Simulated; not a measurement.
# Si_B in BN: formation energy and charge states

Si on a B site (Si_B) in BN (P6₃mc), in a supercell of 128 atoms. The energies are r²SCAN results of an electronic-structure code. Formation energies are given with chemical potentials of the pure elements. For B that is the B-rich limit. Other conditions shift all charge states alike, by an amount that depends on the compounds of Si too. Each straight piece belongs to one charge state, whose charge is the slope; dots mark the transition levels.

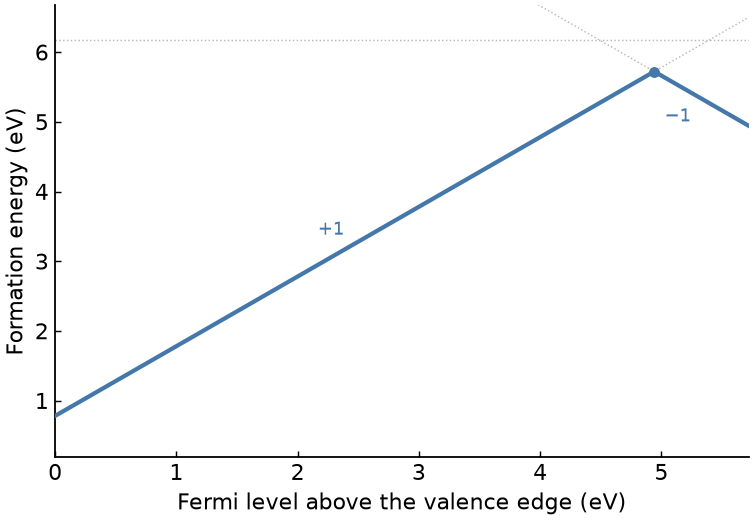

As the Fermi level rises through the gap, the lowest state goes +1 → −1. The transition level is ε(+1/−1) = 4.94 eV, counted from the valence edge. 0 is never the lowest state: the defect goes from +1 straight to −1, which is called negative-U behaviour.

| charge state | formation energy at the valence edge (eV) | at the conduction edge (eV) |
| --- | --- | --- |
| +1 | 0.78 | 6.50 |
| 0 | 6.18 | 6.18 |
| −1 | 10.66 | 4.95 |

Charge states from +1 to −1 were run. Charged states carry corrections for the periodic images and the potential's zero, of up to 0.45 eV. The gap is 5.72 eV in r²SCAN, as a rule still less than the measured one. Si is taken from the pure element. If one of its compounds is more stable under these conditions, the defect costs more, by the same amount in every charge state.

Values given without a source come from calculations.

Measured cost of this study's runs, whether or not they are used above, all on 4 threads of Arm Neoverse V1, shared host:

| run | level | formula | atoms | charge | k-mesh | cutoff | runs | wall time |
| --- | --- | --- | --- | --- | --- | --- | --- | --- |
| relaxation of atoms | r2SCAN | SiB63N64 | 128 | -1 | 1×1×1 | 500 eV | 1 | 8.6 min |
| relaxation of atoms | r2SCAN, spin-polarised | SiB63N64 | 128 | 0 | 1×1×1 | 500 eV | 1 | 14 min |
| relaxation of atoms | r2SCAN | SiB63N64 | 128 | +1 | 1×1×1 | 500 eV | 1 | 3.5 min |
| relaxation of atoms | r2SCAN | BN | 16 | 0 | 2×2×2 | 500 eV | 1 | 4.7 s |
| SCF and bands | r2SCAN | BN | 4 | 0 | 12×12×7 | 500 eV | 2 | 5.6 to 6.2 s each |
| SCF, from a saved state | r2SCAN | SiB63N64 | 128 | -1 | 2×2×2 | 500 eV | 1 | 3.8 min |
| SCF, from a saved state | r2SCAN, spin-polarised | SiB63N64 | 128 | 0 | 2×2×2 | 500 eV | 2 | 8.7 to 8.8 min each |
| SCF and fields at the nuclei, from a saved state | r2SCAN, spin-polarised | SiB63N64 | 128 | 0 | 2×2×2 | 500 eV | 1 | 8.7 min |
| SCF, from a saved state | r2SCAN | SiB63N64 | 128 | +1 | 2×2×2 | 500 eV | 1 | 4.3 min |
| SCF | r2SCAN | BN | 16 | 0 | 4×4×4 | 500 eV | 1 | 7.1 s |
| place-levels (post-processing) | r2SCAN | SiB63N64 | 128 | 0 | – | – | 1 | 0.55 s |

Each time is that of one step. Some steps read the files of earlier runs, which need not all be listed here.
